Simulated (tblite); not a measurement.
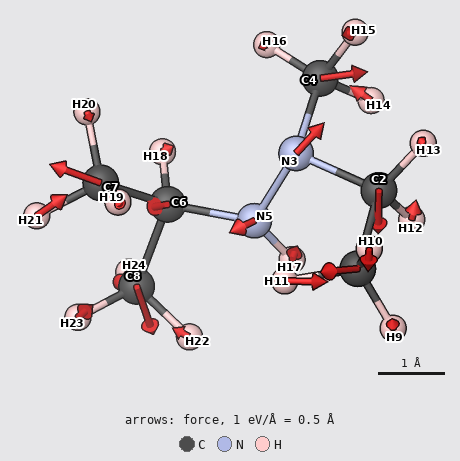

Starting geometry of C6H16N2 with the computed forces as red arrows. The picture is a ball-and-stick view, seen at a tilt.

Level of theory: GFN2-xTB geometry optimisation, gas phase (tblite). 

Question: Is this structure relaxed? If not, where do the atoms go?

Answer: It isn't relaxed: the largest force vector, on a C atom, is 2.33 eV/Å. The final displacements have little in common with the starting forces (cosine between the two patterns 0.22). After 142 geometry steps the energy has fallen by 113.3 kJ/mol. An H atom moves most after the best rigid fit: 1.42 Å. By element the largest moves are H 1.42 Å, C 0.49 Å, N 0.29 Å. Among the contacts that change: C–H 1.142 → 1.089 Å, C–N 1.419 → 1.454 Å, C–H 1.136 → 1.105 Å, N–N 1.383 → 1.413 Å. Among the angles between lasting bonds that change: N–C–C 116.0° → 108.8°, N–C–H 114.4° → 107.2°, N–C–H 116.0° → 109.3°. Groups turn about C–C by about 55°, C–C by about 45°, C–C by about 40°.

Cost: the GFN2-xTB geometry optimisation behind this (24 atoms in its input) took 0.82 s of wall time on one thread of Arm Neoverse V2, with a peak memory of 0.18 GiB. The host was shared, so the time is rough.
